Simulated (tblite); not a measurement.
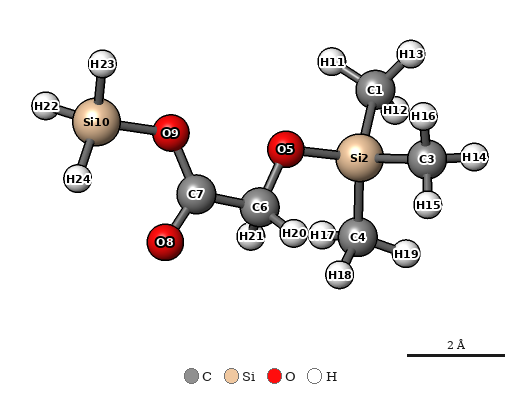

Starting structure of C₅H₁₄O₃Si₂. The picture is a ball-and-stick view, seen at a tilt.

Method: GFN2-xTB geometry optimisation, gas phase in tblite 0.8.0.

```xyz
24

C    -2.3571    1.8287    0.5766
Si   -1.5799    0.2952   -0.1386
C    -2.0933    0.1884   -1.9320
C    -2.1435   -1.2538    0.7024
O     0.1305    0.3354    0.0362
C     0.7152   -0.9251    0.0434
C     2.1943   -0.7750    0.1813
O     2.8861   -1.8335    0.2214
O     2.8155    0.4579    0.2786
Si    4.5489    0.5479    0.4439
H    -1.6621    2.3962    1.2066
H    -3.2449    1.5159    1.1819
H    -2.6991    2.5516   -0.2027
H    -3.1991    0.3300   -2.0145
H    -1.8849   -0.8018   -2.3541
H    -1.6073    1.0067   -2.4881
H    -1.9723   -1.1537    1.8038
H    -1.5114   -2.1187    0.3573
H    -3.1840   -1.5266    0.4474
H     0.4032   -1.4987   -0.8193
H     0.3147   -1.4359    0.9696
H     4.9303    0.9400    1.8278
H     4.9959    1.6633   -0.3991
H     5.1926   -0.7148    0.0776
```

**Predict the outcome.**

The energy falls by 111.5 kJ/mol in 177 geometry steps. The largest moves after the best rigid fit, 1.78 Å, are those of H23 and H24. Largest moves by element: H 1.78 Å, Si 0.72 Å, O 0.71 Å, C 0.64 Å. Near-neighbour distances that change, for instance: O9–Si10 1.744 → 1.661 Å, Si2–O5 1.720 → 1.641 Å, C7–O9 1.384 → 1.312 Å, C7–O8 1.265 → 1.203 Å. Among the angles between lasting bonds that change: Si2–O5–C6 113.4° → 129.1°, H22–Si10–H23 104.8° → 114.2°, C6–C7–O9 122.7° → 113.6°. Among other motions, groups turn about O9–Si10 by about 45°, C1–Si2 by about 40°, Si2–O5 by about 35°.

History of the run:

```json
{"step": "0", "E − E(0), kJ/mol": "0.00"}
{"step": "1", "E − E(0), kJ/mol": "-36.37"}
{"step": "2", "E − E(0), kJ/mol": "-52.30"}
{"step": "3", "E − E(0), kJ/mol": "-58.68"}
{"step": "4", "E − E(0), kJ/mol": "-71.38"}
{"step": "5", "E − E(0), kJ/mol": "-73.99"}
{"step": "6", "E − E(0), kJ/mol": "-80.85"}
{"step": "7", "E − E(0), kJ/mol": "-82.36"}
{"step": "8", "E − E(0), kJ/mol": "-84.02"}
{"step": "9", "E − E(0), kJ/mol": "-84.73"}
{"step": "10", "E − E(0), kJ/mol": "-85.37"}
{"step": "19", "E − E(0), kJ/mol": "-89.72"}
{"step": "28", "E − E(0), kJ/mol": "-97.94"}
{"step": "36", "E − E(0), kJ/mol": "-103.57"}
{"step": "45", "E − E(0), kJ/mol": "-106.83"}
{"step": "54", "E − E(0), kJ/mol": "-107.98"}
{"step": "63", "E − E(0), kJ/mol": "-108.46"}
{"step": "72", "E − E(0), kJ/mol": "-108.70"}
{"step": "80", "E − E(0), kJ/mol": "-108.79"}
{"step": "89", "E − E(0), kJ/mol": "-109.05"}
{"step": "98", "E − E(0), kJ/mol": "-109.45"}
{"step": "107", "E − E(0), kJ/mol": "-109.66"}
{"step": "115", "E − E(0), kJ/mol": "-110.00"}
{"step": "124", "E − E(0), kJ/mol": "-110.15"}
{"step": "133", "E − E(0), kJ/mol": "-110.30"}
{"step": "142", "E − E(0), kJ/mol": "-110.58"}
{"step": "151", "E − E(0), kJ/mol": "-111.01"}
{"step": "159", "E − E(0), kJ/mol": "-111.17"}
{"step": "168", "E − E(0), kJ/mol": "-111.41"}
{"step": "177", "E − E(0), kJ/mol": "-111.47"}
```

The structure at the end:

```xyz
24

C    -1.7199    1.8768    0.5970
Si   -1.5113    0.0908   -0.0012
C    -1.7267   -0.0605   -1.8925
C    -2.7335   -1.0977    0.8594
O     0.0332   -0.2455    0.4402
C     0.8240   -1.3303    0.0984
C     2.3018   -0.9679    0.1052
O     3.1762   -1.7897    0.0165
O     2.5260    0.3215    0.2021
Si    4.0303    1.0183    0.2967
H    -1.4773    1.9703    1.6501
H    -2.7444    2.2061    0.4615
H    -1.0768    2.5585    0.0509
H    -2.6777    0.3448   -2.2223
H    -1.6884   -1.0960   -2.2222
H    -0.9425    0.4804   -2.4157
H    -2.6155   -1.0642    1.9391
H    -2.5792   -2.1276    0.5471
H    -3.7647   -0.8439    0.6378
H     0.5880   -1.7057   -0.9062
H     0.6768   -2.1591    0.8031
H     4.7057    0.5276    1.4930
H     3.5980    2.4056    0.3810
H     4.7861    0.7069   -0.9117
```

The end point in the same view:

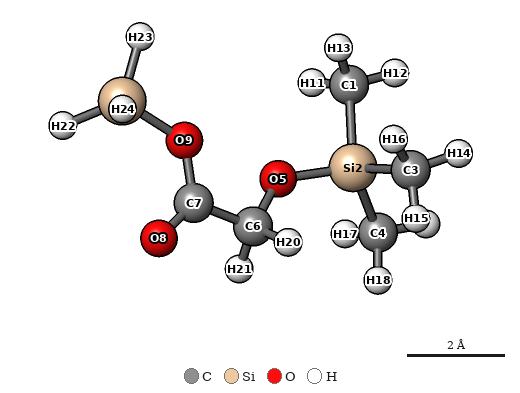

Cost: a run of the GFN2-xTB geometry optimisation behind this (24 atoms in its input) took 1.7 s (wall time) on one thread of Arm Neoverse V2, with a peak memory of 0.18 GiB. The host was shared with other jobs.
